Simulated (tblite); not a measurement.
# C3H10F2OSi2: geometry relaxation

C3H10F2OSi2, computed with GFN2-xTB geometry optimisation, gas phase (tblite 0.8.0).

It belongs to a series of runs on one base structure; here: constitutional isomer.

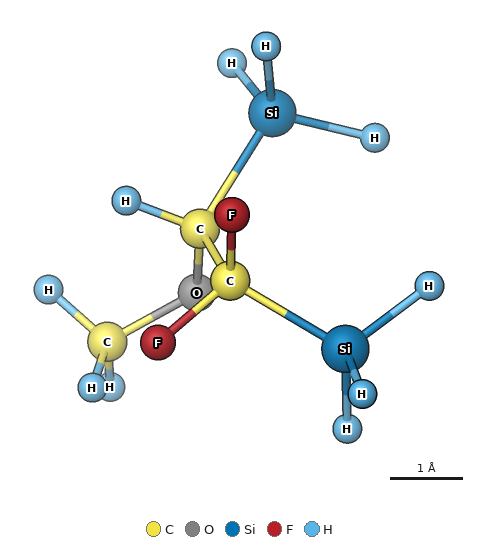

**Figure 1.** The starting structure (ball-and-stick view, seen at a tilt). Bond lengths as drawn: C–C 1.54 Å, C–F 1.36 to 1.37 Å, C–H 1.09 to 1.11 Å, C–O 1.43 to 1.45 Å, C–Si 1.86 to 1.93 Å and H–Si 1.48 to 1.50 Å.

**Input file**
```
{"job": {"kind": "relax", "xc": "GFN2-xTB", "basis": "xTB"}, "charge": 0, "multiplicity": 1}
C     -1.904100    -1.512100     0.356800
O     -1.066900    -0.777000    -0.532600
C     -0.518400     0.429600     0.066600
Si    -0.380500     1.881300    -1.199800
C      0.780000     0.165000     0.849200
F      0.454800    -0.584300     1.942800
F      1.225400     1.353800     1.364400
Si     2.211500    -0.666300    -0.007000
H     -1.360900    -1.854700     1.240400
H     -2.288500    -2.388000    -0.173800
H     -2.772600    -0.899400     0.653500
H     -1.268400     0.810100     0.785500
H     -1.707900     2.147500    -1.803400
H      0.597300     1.529700    -2.263300
H      0.069700     3.123100    -0.510400
H      3.375500    -0.835100     0.906300
H      2.689000     0.120100    -1.177000
H      1.856300    -2.037000    -0.510000
```

The first line tells a small driver script what to run in tblite; the rest is the geometry in Å.

Run as:
```bash
OMP_NUM_THREADS=1 python <driver script> task.json out
```

**Output**
```
step      E/eV     max force
  0    -775.39571    2.670
  1    -775.52735    1.072
  2    -775.57187    0.339
  3    -775.58482    0.318
  4    -775.60354    0.384
  5    -775.61661    0.383
  6    -775.62910    0.297
  7    -775.63847    0.288
  8    -775.64669    0.224
  9    -775.65454    0.198
 10    -775.66185    0.188
 11    -775.66756    0.193
 12    -775.67229    0.185
 13    -775.67698    0.181
 14    -775.68169    0.167
 15    -775.68591    0.150
 16    -775.68939    0.144
 17    -775.69240    0.158
 18    -775.69555    0.151
 19    -775.69938    0.138
 20    -775.70395    0.194
 21    -775.70905    0.221
 22    -775.71436    0.180
 23    -775.71919    0.162
 24    -775.72274    0.126
 25    -775.72520    0.125
 26    -775.72715    0.108
 27    -775.72906    0.123
 28    -775.73122    0.125
 29    -775.73336    0.107
 30    -775.73500    0.086
 31    -775.73612    0.079
 32    -775.73708    0.076
 33    -775.73830    0.102
 34    -775.74000    0.130
 35    -775.74191    0.119
 36    -775.74343    0.106
 37    -775.74440    0.074
 38    -775.74525    0.076
 39    -775.74637    0.093
 40    -775.74779    0.098
 41    -775.74925    0.094
 42    -775.75059    0.076
 43    -775.75199    0.102
 44    -775.75371    0.116
 45    -775.75563    0.098
 46    -775.75737    0.087
 47    -775.75888    0.097
 48    -775.76059    0.112
 49    -775.76276    0.130
 50    -775.76480    0.106
 51    -775.76614    0.073
 52    -775.76703    0.070
 53    -775.76802    0.090
 54    -775.76950    0.096
 55    -775.77130    0.114
 56    -775.77291    0.110
 57    -775.77407    0.080
 58    -775.77497    0.091
 59    -775.77571    0.082
 60    -775.77628    0.049
 61    -775.77673    0.045
 62    -775.77714    0.052
 63    -775.77757    0.052
 64    -775.77810    0.054
 65    -775.77864    0.063
 66    -775.77912    0.064
 67    -775.77950    0.039
 68    -775.77981    0.052
 69    -775.78019    0.068
 70    -775.78083    0.088
 71    -775.78181    0.113
 72    -775.78296    0.094
 73    -775.78389    0.082
 74    -775.78449    0.064
 75    -775.78508    0.082
 76    -775.78617    0.104
 77    -775.78779    0.116
 78    -775.78950    0.148
 79    -775.79098    0.143
 80    -775.79257    0.108
 81    -775.79440    0.123
 82    -775.79642    0.172
 83    -775.79864    0.184
 84    -775.80136    0.117
 85    -775.80450    0.130
 86    -775.80645    0.120
 87    -775.80938    0.110
 88    -775.81063    0.089
 89    -775.81084    0.115
 90    -775.81233    0.086
 91    -775.81324    0.076
 92    -775.81449    0.084
 93    -775.81499    0.054
 94    -775.81556    0.051
 95    -775.81621    0.057
 96    -775.81695    0.070
 97    -775.81771    0.064
 98    -775.81849    0.058
 99    -775.81902    0.055
100    -775.81944    0.046
101    -775.81990    0.054
102    -775.82044    0.048
103    -775.82092    0.045
104    -775.82121    0.034
105    -775.82142    0.032
106    -775.82174    0.043
107    -775.82225    0.050
108    -775.82289    0.042
109    -775.82335    0.038
110    -775.82358    0.032
111    -775.82377    0.029
112    -775.82407    0.032
113    -775.82447    0.038
114    -775.82494    0.057
115    -775.82541    0.069
116    -775.82594    0.055
117    -775.82653    0.049
118    -775.82706    0.046
119    -775.82741    0.034
120    -775.82762    0.037
121    -775.82782    0.029
122    -775.82814    0.045
123    -775.82864    0.059
124    -775.82925    0.073
125    -775.82985    0.081
126    -775.83043    0.074
127    -775.83096    0.053
128    -775.83150    0.061
129    -775.83193    0.051
130    -775.83218    0.044
131    -775.83237    0.037
132    -775.83258    0.052
133    -775.83281    0.046
134    -775.83299    0.023
135    -775.83308    0.020
136    -775.83314    0.019
137    -775.83319    0.020
138    -775.83324    0.016
139    -775.83328    0.013
140    -775.83330    0.010
141    -775.83332    0.011
142    -775.83333    0.009
```

**Trajectory as extended XYZ (Å, eV, eV/Å), 6 of the 143 frames kept, from step=0 to step=142**
```
18
Properties=species:S:1:pos:R:3:forces:R:3 step=0 energy=-775.39571
C    -1.9041   -1.5121    0.3568   -0.0750   0.1740  -0.2980
O    -1.0669   -0.7770   -0.5326    0.4050   0.6760   0.6310
C    -0.5184    0.4296    0.0666   -0.5070  -0.1650  -0.1970
Si   -0.3805    1.8813   -1.1998    0.2510   0.1110  -0.4570
C     0.7800    0.1650    0.8492   -1.2790   0.3580  -0.2210
F     0.4548   -0.5843    1.9428    0.0440  -0.1680   0.6590
F     1.2254    1.3538    1.3644   -0.0670   0.2730   0.1340
Si    2.2115   -0.6663   -0.0070    1.7220  -1.4280  -1.4580
H    -1.3609   -1.8547    1.2404   -0.0570   0.0780  -0.0090
H    -2.2885   -2.3880   -0.1738    0.2310   0.1840  -0.1350
H    -2.7726   -0.8994    0.6535    0.2430  -0.0850   0.0540
H    -1.2684    0.8101    0.7855    0.1700  -0.1740   0.1420
H    -1.7079    2.1475   -1.8034    0.2750  -0.1870   0.2240
H     0.5973    1.5297   -2.2633   -0.2910   0.0420   0.3130
H     0.0697    3.1231   -0.5104   -0.1440  -0.4770  -0.1070
H     3.3755   -0.8351    0.9063   -0.5470   0.1780  -0.0670
H     2.6890    0.1201   -1.1770   -0.3080  -0.0480   0.4360
H     1.8563   -2.0370   -0.5100   -0.0660   0.6570   0.3560
18
Properties=species:S:1:pos:R:3:forces:R:3 step=28 energy=-775.73122
C    -1.7957   -1.4765    0.2230   -0.0110  -0.0660   0.0040
O    -0.9474   -0.6143   -0.4951   -0.0070   0.0480   0.0270
C    -0.5163    0.5312    0.2228    0.1000   0.0440   0.0350
Si   -0.3913    1.8367   -1.1661   -0.0240   0.0410  -0.0340
C     0.7897    0.2492    0.9342    0.1070  -0.0370  -0.0130
F     0.5545   -0.4095    2.1294   -0.0050   0.0400  -0.0360
F     1.3499    1.4446    1.3328   -0.0310  -0.0060  -0.0030
Si    2.1230   -0.7475   -0.0577   -0.0130   0.0020   0.0030
H    -1.3027   -1.9078    1.0974    0.0790  -0.0050   0.0380
H    -2.0705   -2.2693   -0.4659   -0.0350  -0.1070  -0.0550
H    -2.7023   -0.9590    0.5553   -0.0050   0.0510  -0.0220
H    -1.2621    0.8204    0.9762   -0.0370   0.0010  -0.0450
H    -1.7515    1.9305   -1.6957    0.0050   0.0410   0.0090
H     0.5047    1.2902   -2.1839   -0.0350   0.0350   0.0030
H     0.0849    3.1182   -0.6462   -0.0170  -0.0420   0.0020
H     3.2112   -0.9063    0.9051   -0.0190  -0.0430   0.0070
H     2.5390    0.0955   -1.1742   -0.0080   0.0250   0.0130
H     1.5743   -2.0199   -0.5032   -0.0460  -0.0200   0.0650
18
Properties=species:S:1:pos:R:3:forces:R:3 step=57 energy=-775.77407
C    -1.5993   -1.5336    0.1522   -0.0050   0.0230  -0.0120
O    -0.8601   -0.5695   -0.5611   -0.0030   0.0460   0.0040
C    -0.5153    0.5847    0.1932    0.0320   0.0180   0.0030
Si   -0.4529    1.9483   -1.1528    0.0110  -0.0340   0.0620
C     0.7804    0.3254    0.9347   -0.0160   0.0330  -0.0080
F     0.5260   -0.1643    2.2023   -0.0270  -0.0260  -0.0140
F     1.4266    1.5145    1.1865    0.0090   0.0320  -0.0320
Si    1.9821   -0.8824    0.0160   -0.0200  -0.0020  -0.0030
H    -1.0461   -1.9107    1.0189   -0.0160  -0.0040  -0.0280
H    -1.7976   -2.3466   -0.5439    0.0030  -0.0180   0.0220
H    -2.5479   -1.1059    0.4953   -0.0230  -0.0410   0.0170
H    -1.3080    0.8185    0.9204    0.0500  -0.0420  -0.0290
H    -1.8585    2.1355   -1.5282    0.0740   0.0110  -0.0290
H     0.3309    1.4253   -2.2708   -0.0360   0.0100   0.0410
H     0.1192    3.1750   -0.6030   -0.0240  -0.0070  -0.0120
H     3.0594   -1.0932    0.9806    0.0310   0.0200   0.0000
H     2.4311   -0.1697   -1.1746   -0.0230   0.0060  -0.0040
H     1.3210   -2.1450   -0.2775   -0.0170  -0.0250   0.0230
18
Properties=species:S:1:pos:R:3:forces:R:3 step=85 energy=-775.80450
C    -1.5604   -1.5620    0.1038   -0.0150  -0.0110  -0.0040
O    -0.8161   -0.5708   -0.5710    0.0320  -0.0220   0.0990
C    -0.5240    0.5903    0.2009   -0.0290   0.0270  -0.0070
Si   -0.4003    2.0020   -1.0885    0.0180  -0.0490   0.0380
C     0.7721    0.3565    0.9436   -0.0850   0.0680  -0.0150
F     0.5257   -0.0735    2.2284    0.0210  -0.0810   0.0870
F     1.4316    1.5500    1.1340    0.0620  -0.0110  -0.0190
Si    1.8786   -0.9171    0.0060    0.0980  -0.0860   0.0030
H    -1.0541   -1.9328    1.0021    0.0370   0.0900  -0.0330
H    -1.6813   -2.3843   -0.5994   -0.0250   0.0090  -0.0160
H    -2.5456   -1.1813    0.3954    0.0030   0.0220  -0.0400
H    -1.3330    0.7912    0.9170    0.0210  -0.0380  -0.0350
H    -1.7551    2.1724   -1.6090   -0.0300   0.0070  -0.0220
H     0.4984    1.5236   -2.1355   -0.0100   0.0520  -0.0100
H     0.0820    3.2146   -0.4343   -0.0340   0.0100  -0.0410
H     3.1568   -0.8833    0.7231   -0.0460   0.0150  -0.0160
H     2.0392   -0.4496   -1.3652   -0.0460  -0.0200   0.0360
H     1.2767   -2.2394    0.1370    0.0290   0.0180  -0.0050
18
Properties=species:S:1:pos:R:3:forces:R:3 step=114 energy=-775.82494
C    -1.5673   -1.5306    0.0570    0.0030   0.0010   0.0140
O    -0.7530   -0.5663   -0.5693    0.0100  -0.0080  -0.0030
C    -0.4857    0.5943    0.2167   -0.0050  -0.0010   0.0020
Si   -0.4163    2.0232   -1.0546    0.0120  -0.0190  -0.0160
C     0.8135    0.3546    0.9508   -0.0040   0.0050  -0.0040
F     0.5800   -0.0600    2.2463   -0.0030   0.0100   0.0120
F     1.5070    1.5313    1.1121   -0.0020   0.0240  -0.0220
Si    1.8614   -0.9739    0.0160    0.0500   0.0240   0.0150
H    -1.1420   -1.8591    1.0101   -0.0060  -0.0070   0.0120
H    -1.6261   -2.3769   -0.6259   -0.0090   0.0150   0.0070
H    -2.5727   -1.1347    0.2373   -0.0010   0.0070  -0.0220
H    -1.2988    0.7665    0.9312   -0.0070  -0.0250   0.0280
H    -1.7571    2.0627   -1.6410    0.0030   0.0030  -0.0050
H     0.5720    1.6637   -2.0683   -0.0040   0.0250   0.0260
H    -0.1006    3.2767   -0.3762    0.0010  -0.0130  -0.0060
H     3.2072   -0.8251    0.5747   -0.0190   0.0010  -0.0020
H     1.8498   -0.6630   -1.4039    0.0030  -0.0010  -0.0190
H     1.3201   -2.2773    0.3753   -0.0240  -0.0410  -0.0180
18
Properties=species:S:1:pos:R:3:forces:R:3 step=142 energy=-775.83333
C    -1.5973   -1.5160    0.0209    0.0000   0.0040  -0.0010
O    -0.6923   -0.5964   -0.5416   -0.0010  -0.0010   0.0050
C    -0.4572    0.5753    0.2447    0.0000  -0.0020  -0.0020
Si   -0.4577    2.0218   -1.0078    0.0050   0.0010  -0.0030
C     0.8790    0.3882    0.9256    0.0000  -0.0050  -0.0040
F     0.7235    0.0977    2.2632   -0.0020   0.0030  -0.0010
F     1.5853    1.5711    0.9332    0.0020   0.0000   0.0010
Si    1.8580   -1.0167    0.0272   -0.0010   0.0020  -0.0050
H    -1.2940   -1.8164    1.0290    0.0070  -0.0060  -0.0020
H    -1.6019   -2.3867   -0.6328   -0.0030   0.0020   0.0020
H    -2.6052   -1.0892    0.0644   -0.0030  -0.0010   0.0000
H    -1.2486    0.6970    0.9911   -0.0010   0.0010   0.0000
H    -1.7629    1.9512   -1.6664   -0.0050  -0.0050  -0.0030
H     0.6175    1.7769   -1.9629    0.0000   0.0070   0.0060
H    -0.2956    3.2848   -0.2945    0.0030   0.0000  -0.0010
H     3.2057   -0.9177    0.5920    0.0020  -0.0010   0.0010
H     1.8713   -0.7241   -1.3979   -0.0010  -0.0020   0.0070
H     1.2636   -2.2945    0.4010   -0.0010   0.0020   0.0000
```

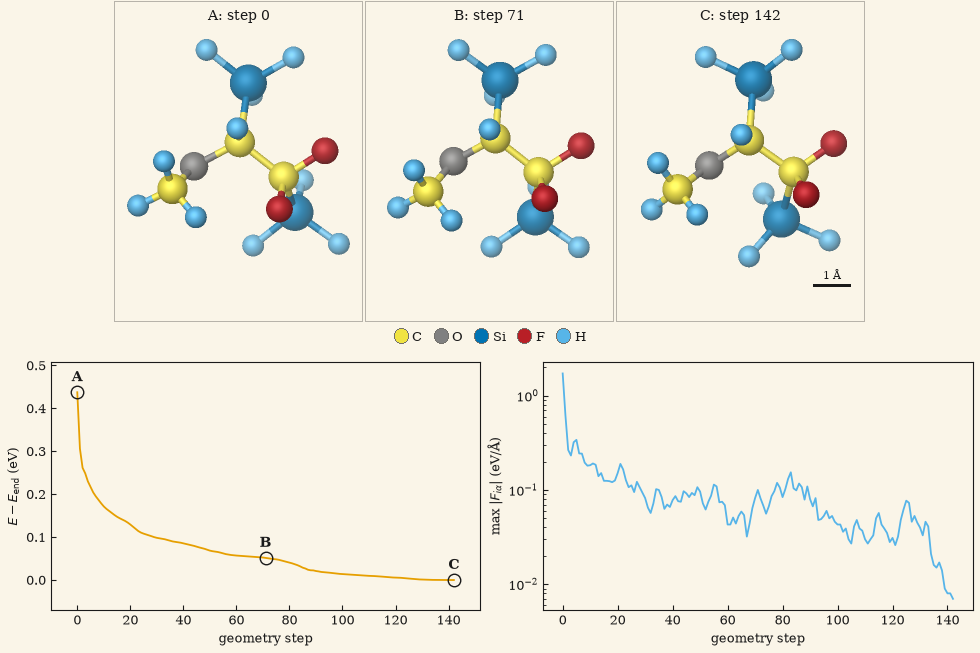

**Figure 2.** Frames of the relaxation (ball-and-stick view, seen at a tilt) above the curves, on which the letters mark them (steps are counted from 0).

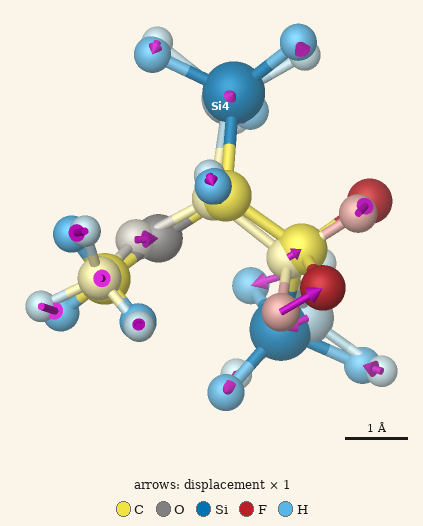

**Figure 3.** Start (faint) and end (solid) with the displacements as pink arrows, at true length (ball-and-stick view, seen at a tilt). The two geometries are laid on each other by the best rigid fit. After 142 geometry steps the energy has fallen by 0.438 eV. Largest force component: 1.7 eV/Å at the start, 0.007 eV/Å at the end. The largest move after the best rigid fit is that of H17, 1.20 Å. By element the largest moves are H 1.20 Å, F 0.80 Å, Si 0.50 Å, C 0.45 Å, O 0.41 Å. Among the contacts that change: C5–Si8 1.864 → 1.934 Å, Si8–H18 1.503 → 1.458 Å, Si8–H17 1.488 → 1.455 Å, Si4–H14 1.487 → 1.459 Å. Among the angles that change: C3–C5–Si8 119.4° → 109.2°, Si4–C3–H12 102.5° → 111.2°, H17–Si8–H18 107.1° → 115.5°. (Atoms are counted from 1 in the order of the input.)

**Summary**

```json
{"quantity": "outcome", "value": "converged"}
{"quantity": "total energy", "value": "−775.8333 eV"}
{"quantity": "hardware", "value": "1 CPU thread, shared host"}
{"quantity": "wall time", "value": "2 s"}
{"quantity": "peak memory", "value": "0.18 GiB"}
```

Hardware: one thread of Arm Neoverse N1. The machine was shared with other jobs.
